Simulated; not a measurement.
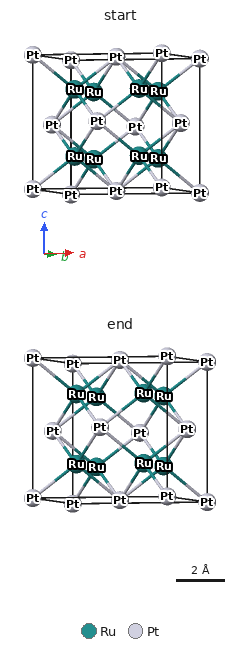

The structure of a crystal of Ru$_{2}$Pt (a generated structure, set up in Fm-3m) (coarse preliminary run) before (top) and after (bottom) a relaxation, at one scale.

Style: ball-and-stick. Shown: the conventional cell (4 times the calculation's cell), from a free direction. Lengths and directions refer to the drawn axes.

Method: DFT PBE, scalar-relativistic, plane waves, PAW. Settings: plane-wave cutoff 420 eV; k-point mesh 6 × 6 × 6; occupations gaussian; smearing width 0.1 eV; no spin polarisation; cell and atoms relaxed; force threshold 0.04 eV/Å; at most 70 steps.

### What changed between the two?

No atom moves by more than 0.005 Å relative to the cell. Cell: a = b = c 5.675 → 5.921 Å (+4.3 %). Volume +13.6 %. Among the contacts that change: Ru–Ru 2.838 → 2.961 Å, Pt–Ru 2.457 → 2.564 Å. The space group stays Fm-3m (No. 225). After 3 accepted moves (4 points after the start) the energy has fallen by 210 meV per atom. All forces vanish by symmetry, so only the cell relaxes. Pressure: 36.80 GPa at the start and 0.01 GPa at the end. The SCF was repeated once at an unchanged geometry on a basis and grid sized afresh for the cell, which shifted the energy by 0.9 meV per atom at most.

Time and hardware: the PBE cell relaxation behind this (3 atoms in its input) took 6.6 s of wall time on one thread of Intel Xeon Platinum 8488C (Sapphire Rapids), with a peak memory of 0.39 GiB. Launch command: `dft run input.yaml --threads 1 --pin off --max-ram 2560MiB --backend cpu --events-out ev --progress --plain --runs-dir out`. The host was shared, and the program was a development build.
